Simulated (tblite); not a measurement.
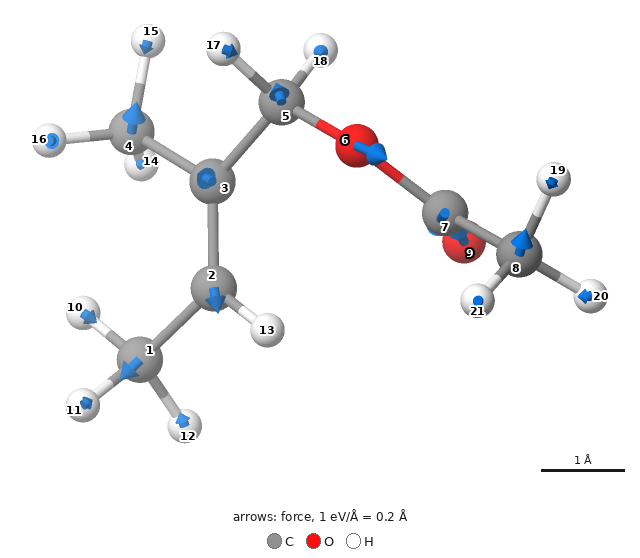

Starting geometry of C₇H₁₂O₂ with the computed forces as blue arrows. Style: ball-and-stick. Shown at a tilt.

These are results of GFN2-xTB geometry optimisation, gas phase (tblite), not measurements. 

Question: What follows when this structure is relaxed?

Answer: It isn't relaxed: the largest force vector, on C7, is 5.62 eV/Å. The final displacements have little in common with the starting forces (cosine between the two patterns 0.22). O9 moves most after the best rigid fit: 0.78 Å. Largest moves by element: O 0.78 Å, H 0.36 Å, C 0.24 Å. Some distances before and after: C7–O9 1.275 → 1.202 Å, C5–O6 1.378 → 1.422 Å, C3–C5 1.472 → 1.510 Å, C5–H17 1.130 → 1.095 Å. Among the angles between lasting bonds that change: O6–C7–C8 122.9° → 110.6°, C5–O6–C7 129.4° → 117.4°, H14–C4–H16 117.3° → 108.2°. Groups turn about C5–O6 by about 30°, C7–C8 by about 30°. Over 68 geometry steps the energy falls by 93.7 kJ/mol.
